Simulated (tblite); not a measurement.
Geometry relaxation of C2H6BClFO3 (charge −1) (part 1 of 2)

System: C2H6BClFO3, charge −1.
Method: GFN2-xTB geometry optimisation, gas phase (tblite 0.8.0).

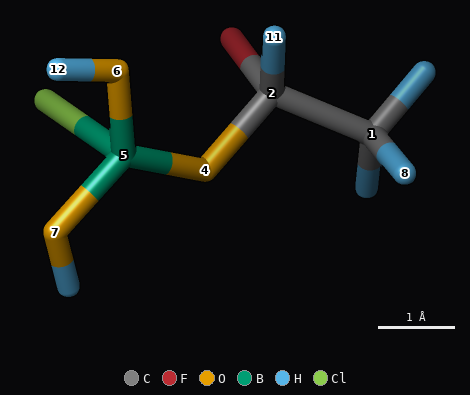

**Figure 1.** The input geometry (stick view, seen at a tilt; atoms are numbered from 1 in the order of the input). Bond lengths as drawn: B–Cl 1.94 Å, B–O 1.34 to 1.38 Å, C–C 1.47 Å, C–F 1.41 Å, C–H 1.10 to 1.11 Å, C–O 1.39 Å and H–O 0.95 to 0.96 Å.

Summary

```json
{"quantity": "outcome", "value": "converged"}
{"quantity": "total energy", "value": "−828.6204 eV"}
{"quantity": "hardware", "value": "1 CPU thread, shared host"}
{"quantity": "wall time", "value": "1.4 s"}
{"quantity": "peak memory", "value": "0.38 GiB"}
```

The input
```
{"job": {"kind": "relax", "xc": "GFN2-xTB", "basis": "xTB"}, "charge": -1, "multiplicity": 1}
C     -2.036800     0.112200    -0.172200
C     -0.765600    -0.103800     0.532100
F     -0.850500    -1.251500     1.343800
O      0.266100    -0.311100    -0.373000
B      1.569200    -0.003300    -0.056600
O      1.862000     0.717500     1.037400
O      2.550700    -0.375500    -0.945700
H     -1.974700     1.042400    -0.767000
H     -2.864100     0.221500     0.554300
H     -2.275200    -0.735400    -0.824000
H     -0.503500     0.707400     1.234700
H      2.807400     0.876400     1.138500
H      2.196000    -0.896700    -1.652700
Cl     1.757800    -1.717300     0.838600
```

The first line tells a small driver script what to run in tblite; the rest is the geometry in Å.

Command:
```bash
OMP_NUM_THREADS=1 python <driver script> task.json out
```

The program's output
```
step      E/eV     max force
  0    -826.43038    6.310
  1    -827.56637    2.952
  2    -828.08844    1.404
  3    -828.25201    0.945
  4    -828.30851    0.764
  5    -828.35269    0.465
  6    -828.36544    0.340
  7    -828.37550    0.307
  8    -828.38846    0.310
  9    -828.40027    0.344
 10    -828.40953    0.348
 11    -828.41746    0.292
 12    -828.42561    0.226
 13    -828.43289    0.191
 14    -828.43787    0.151
 15    -828.44095    0.153
 16    -828.44361    0.179
 17    -828.44678    0.169
 18    -828.45037    0.203
 19    -828.45371    0.176
 20    -828.45677    0.125
 21    -828.46005    0.159
 22    -828.46332    0.160
 23    -828.46620    0.153
 24    -828.46848    0.102
 25    -828.47042    0.124
 26    -828.47255    0.128
 27    -828.47496    0.126
 28    -828.47724    0.117
 29    -828.47915    0.099
 30    -828.48079    0.099
 31    -828.48240    0.091
 32    -828.48405    0.114
 33    -828.48536    0.099
 34    -828.48616    0.058
 35    -828.48660    0.046
 36    -828.48688    0.044
 37    -828.48714    0.052
 38    -828.48745    0.054
 39    -828.48785    0.062
 40    -828.48832    0.060
 41    -828.48881    0.064
 42    -828.48927    0.051
 43    -828.48971    0.062
 44    -828.49022    0.070
 45    -828.49084    0.064
 46    -828.49162    0.062
 47    -828.49248    0.069
 48    -828.49327    0.070
 49    -828.49384    0.057
 50    -828.49435    0.052
 51    -828.49475    0.063
 52    -828.49509    0.054
 53    -828.49535    0.038
 54    -828.49556    0.041
 55    -828.49570    0.039
 56    -828.49585    0.028
 57    -828.49600    0.027
 58    -828.49620    0.034
 59    -828.49644    0.050
 60    -828.49672    0.061
 61    -828.49701    0.059
 62    -828.49737    0.045
 63    -828.49780    0.046
 64    -828.49822    0.052
 65    -828.49869    0.056
 66    -828.49928    0.058
 67    -828.49990    0.060
 68    -828.50053    0.062
 69    -828.50122    0.060
 70    -828.50207    0.083
 71    -828.50305    0.074
 72    -828.50408    0.106
 73    -828.50516    0.071
 74    -828.50636    0.084
 75    -828.50755    0.114
 76    -828.50914    0.133
 77    -828.50950    0.177
 78    -828.51170    0.121
 79    -828.51285    0.073
 80    -828.51399    0.069
 81    -828.51462    0.102
 82    -828.51532    0.069
 83    -828.51652    0.068
 84    -828.51813    0.098
 85    -828.52016    0.112
 86    -828.52152    0.178
 87    -828.52538    0.432
 88    -828.53122    0.194
 89    -828.53450    0.591
 90    -828.54113    0.379
 91    -828.55099    0.160
 92    -828.55530    0.189
 93    -828.55947    0.243
 94    -828.56588    0.341
 95    -828.56704    0.274
 96    -828.56935    0.159
 97    -828.57190    0.153
 98    -828.57458    0.182
 99    -828.57986    0.167
100    -828.58577    0.206
101    -828.56724    0.675
102    -828.59118    0.189
103    -828.59366    0.187
104    -828.59695    0.198
105    -828.60121    0.286
106    -828.60367    0.131
107    -828.60703    0.208
108    -828.61125    0.152
109    -828.61441    0.100
110    -828.61609    0.171
111    -828.61638    0.118
112    -828.61726    0.069
113    -828.61783    0.086
114    -828.61839    0.091
115    -828.61883    0.057
116    -828.61917    0.037
117    -828.61930    0.019
118    -828.61936    0.018
119    -828.61943    0.017
120    -828.61952    0.016
121    -828.61959    0.016
122    -828.61964    0.016
123    -828.61967    0.014
124    -828.61970    0.013
125    -828.61975    0.018
126    -828.61982    0.025
127    -828.61989    0.031
128    -828.61999    0.031
129    -828.62011    0.034
130    -828.62024    0.032
131    -828.62035    0.023
132    -828.62041    0.014
133    -828.62043    0.009
```

Trajectory as extended XYZ (Å, eV, eV/Å), 16 of the 134 frames kept, from step=0 to step=133
```
14
Properties=species:S:1:pos:R:3:forces:R:3 step=0 energy=-826.43038
C    -2.0368    0.1122   -0.1722   -1.8910   0.5190  -0.5030
C    -0.7656   -0.1038    0.5321    2.4680  -0.7870   0.1970
F    -0.8505   -1.2515    1.3438   -0.9140   0.5390  -0.1150
O     0.2661   -0.3111   -0.3730   -3.7310   2.1520  -1.6680
B     1.5692   -0.0033   -0.0566    0.7640  -2.8190   0.9810
O     1.8620    0.7175    1.0374    0.6900   3.9570   1.0750
O     2.5507   -0.3755   -0.9457    1.4690   2.6160  -2.8760
H    -1.9747    1.0424   -0.7670   -0.0110  -0.5240   0.2140
H    -2.8641    0.2215    0.5543    0.3410  -0.0350  -0.2670
H    -2.2752   -0.7354   -0.8240    0.1930   0.2220   0.0820
H    -0.5035    0.7074    1.2347   -0.1090  -0.0200  -0.0100
H     2.8074    0.8764    1.1385   -0.3470  -0.1790  -0.0370
H     2.1960   -0.8967   -1.6527   -0.1280  -0.3260  -0.2580
Cl    1.7578   -1.7173    0.8386    1.2060  -5.3120   3.1860
14
Properties=species:S:1:pos:R:3:forces:R:3 step=9 energy=-828.40027
C    -2.0851    0.1450   -0.1832    0.0010   0.0180   0.0200
C    -0.7463   -0.0806    0.5201   -0.1130  -0.0040  -0.1080
F    -0.9269   -1.2274    1.2959   -0.2100  -0.0730   0.2630
O     0.2320   -0.2685   -0.3806   -0.0950   0.0350  -0.1550
B     1.6157   -0.2008    0.0462    0.1730  -0.0460   0.0760
O     1.8772    0.8324    0.9712   -0.0850   0.0760   0.1940
O     2.4982   -0.2141   -1.0553    0.1420   0.0030  -0.1520
H    -2.0248    1.0451   -0.7861   -0.0400   0.0060   0.0010
H    -2.8772    0.2275    0.5573   -0.0040   0.0610  -0.0120
H    -2.2802   -0.7149   -0.8215    0.0230   0.0730  -0.0110
H    -0.5143    0.7215    1.2478   -0.0270  -0.0880  -0.0410
H     2.8138    0.8881    1.1493    0.0180  -0.0390  -0.0650
H     2.2337   -0.8921   -1.6730   -0.0140  -0.0230  -0.0350
Cl    1.9230   -1.9784    1.0000    0.2330   0.0000   0.0250
14
Properties=species:S:1:pos:R:3:forces:R:3 step=18 energy=-828.45037
C    -2.0976    0.1675   -0.2018    0.0440   0.0350   0.0040
C    -0.7715   -0.0988    0.5201   -0.0230   0.0030  -0.0380
F    -1.0539   -1.2032    1.3438    0.0240  -0.1460   0.1390
O     0.2299   -0.3688   -0.3351   -0.0640  -0.0700  -0.0290
B     1.6344   -0.2376    0.0616    0.0800   0.0380   0.0730
O     1.8709    0.7961    0.9968   -0.0740   0.1130   0.0530
O     2.4897   -0.1913   -1.0712   -0.0770   0.0380  -0.0520
H    -2.0453    1.0756   -0.7928    0.1000   0.0180  -0.0180
H    -2.8853    0.2634    0.5444    0.0200  -0.0190  -0.0520
H    -2.3104   -0.6793   -0.8524    0.0150   0.0660   0.0320
H    -0.5216    0.7034    1.2369    0.0110   0.0250  -0.0490
H     2.8134    0.8941    1.1247   -0.0350  -0.0100  -0.0330
H     2.2430   -0.8795   -1.6852   -0.0080  -0.0140  -0.0380
Cl    2.1434   -1.9588    0.9983   -0.0150  -0.0780   0.0070
14
Properties=species:S:1:pos:R:3:forces:R:3 step=27 energy=-828.47496
C    -2.0676    0.1811   -0.2144    0.0110   0.0170  -0.0120
C    -0.7818   -0.1552    0.5482   -0.0150   0.0890  -0.0280
F    -1.1223   -1.1948    1.4333   -0.0590  -0.0840   0.0510
O     0.2187   -0.5251   -0.2677   -0.0630   0.0310  -0.0710
B     1.6136   -0.2561    0.0719    0.1090  -0.0400   0.0500
O     1.8161    0.7895    1.0033   -0.0600   0.0070  -0.0070
O     2.4130   -0.1359   -1.0957   -0.0150  -0.0270  -0.0110
H    -1.9237    1.0983   -0.7776    0.0390  -0.0070  -0.0090
H    -2.8800    0.3135    0.4986    0.0360  -0.0070  -0.0240
H    -2.3144   -0.6251   -0.9004    0.0530  -0.0290   0.0310
H    -0.5016    0.6801    1.2085    0.0530   0.0220   0.0950
H     2.7586    0.9273    1.0933   -0.0690   0.0280  -0.0070
H     2.2225   -0.8584   -1.6903   -0.0160  -0.0070  -0.0360
Cl    2.2879   -1.9566    0.9771   -0.0040   0.0070  -0.0210
14
Properties=species:S:1:pos:R:3:forces:R:3 step=35 energy=-828.48660
C    -2.0338    0.1993   -0.2182   -0.0050  -0.0060   0.0040
C    -0.7808   -0.1709    0.5771   -0.0030   0.0060  -0.0270
F    -1.1747   -1.1964    1.4673   -0.0200  -0.0130  -0.0240
O     0.2051   -0.5896   -0.2332   -0.0020  -0.0210  -0.0040
B     1.6048   -0.2882    0.0746    0.0310   0.0300   0.0170
O     1.7581    0.7727    0.9990    0.0090   0.0300   0.0060
O     2.3741   -0.1307   -1.1126   -0.0120   0.0010   0.0070
H    -1.8412    1.1070   -0.7837   -0.0060  -0.0340   0.0150
H    -2.8684    0.3501    0.4630    0.0150   0.0340  -0.0060
H    -2.2668   -0.6118   -0.9037    0.0110   0.0050   0.0030
H    -0.4704    0.6519    1.2414    0.0050  -0.0270   0.0120
H     2.6861    0.9839    1.0809    0.0130   0.0060  -0.0200
H     2.1965   -0.8485   -1.7175   -0.0280   0.0010   0.0150
Cl    2.3505   -1.9462    0.9537   -0.0100  -0.0120   0.0020
14
Properties=species:S:1:pos:R:3:forces:R:3 step=44 energy=-828.49022
C    -2.0172    0.2079   -0.2237   -0.0080   0.0050   0.0130
C    -0.7822   -0.1913    0.5861   -0.0040   0.0220  -0.0290
F    -1.2159   -1.2237    1.4514    0.0180   0.0030  -0.0120
O     0.2093   -0.6184   -0.2117    0.0040   0.0020  -0.0230
B     1.6042   -0.2860    0.0841    0.0450   0.0070   0.0230
O     1.7560    0.7830    0.9998   -0.0090  -0.0020   0.0140
O     2.3567   -0.1252   -1.1124   -0.0210  -0.0190  -0.0010
H    -1.8064    1.1059   -0.7985    0.0410  -0.0530   0.0210
H    -2.8513    0.3888    0.4509   -0.0030  -0.0040  -0.0160
H    -2.2583   -0.6093   -0.9002   -0.0250   0.0420   0.0090
H    -0.4596    0.6129    1.2658   -0.0440  -0.0110   0.0320
H     2.6801    1.0208    1.0520   -0.0080  -0.0090  -0.0240
H     2.1518   -0.8419   -1.7097    0.0070   0.0000  -0.0320
Cl    2.3715   -1.9410    0.9540    0.0080   0.0150   0.0240
14
Properties=species:S:1:pos:R:3:forces:R:3 step=53 energy=-828.49535
C    -1.9884    0.2216   -0.2296   -0.0030   0.0210   0.0040
C    -0.7902   -0.2327    0.6066   -0.0150   0.0030  -0.0140
F    -1.2693   -1.2826    1.4236   -0.0010  -0.0070   0.0120
O     0.2151   -0.6605   -0.1726   -0.0120  -0.0170  -0.0250
B     1.6049   -0.2947    0.1026    0.0150   0.0070  -0.0090
O     1.7484    0.7891    1.0041   -0.0050   0.0120  -0.0360
O     2.3225   -0.1265   -1.1166    0.0100  -0.0030   0.0060
H    -1.7012    1.0925   -0.8118    0.0000  -0.0100   0.0140
H    -2.8236    0.4669    0.4229    0.0080  -0.0020  -0.0100
H    -2.2712   -0.5841   -0.9035    0.0060   0.0170   0.0250
H    -0.4779    0.5453    1.3219   -0.0070  -0.0250   0.0010
H     2.6576    1.0827    0.9844   -0.0070  -0.0050   0.0060
H     2.0836   -0.8250   -1.7236    0.0110   0.0080   0.0130
Cl    2.4285   -1.9091    0.9795   -0.0020   0.0000   0.0130
14
Properties=species:S:1:pos:R:3:forces:R:3 step=62 energy=-828.49737
C    -1.9901    0.2277   -0.2207   -0.0120   0.0150   0.0020
C    -0.7902   -0.2437    0.6030   -0.0180   0.0020  -0.0100
F    -1.2632   -1.3179    1.3911    0.0020  -0.0030  -0.0120
O     0.2155   -0.6450   -0.1922   -0.0040   0.0050  -0.0060
B     1.6037   -0.2844    0.0926    0.0130   0.0020   0.0110
O     1.7435    0.8159    0.9732    0.0330   0.0040   0.0130
O     2.3479   -0.1431   -1.1117   -0.0330  -0.0070  -0.0080
H    -1.6949    1.0935   -0.8077   -0.0110  -0.0320   0.0270
H    -2.8193    0.4848    0.4354    0.0280  -0.0010  -0.0020
H    -2.2880   -0.5781   -0.8874   -0.0010   0.0230  -0.0110
H    -0.4854    0.5150    1.3416    0.0370  -0.0180  -0.0190
H     2.6626    1.0800    0.9770   -0.0380   0.0090   0.0130
H     2.0925   -0.8280   -1.7262    0.0110  -0.0260  -0.0040
Cl    2.4044   -1.8939    1.0199   -0.0060   0.0260   0.0050
```

Hardware used: one thread of Arm Neoverse V1. The machine was shared with other jobs.
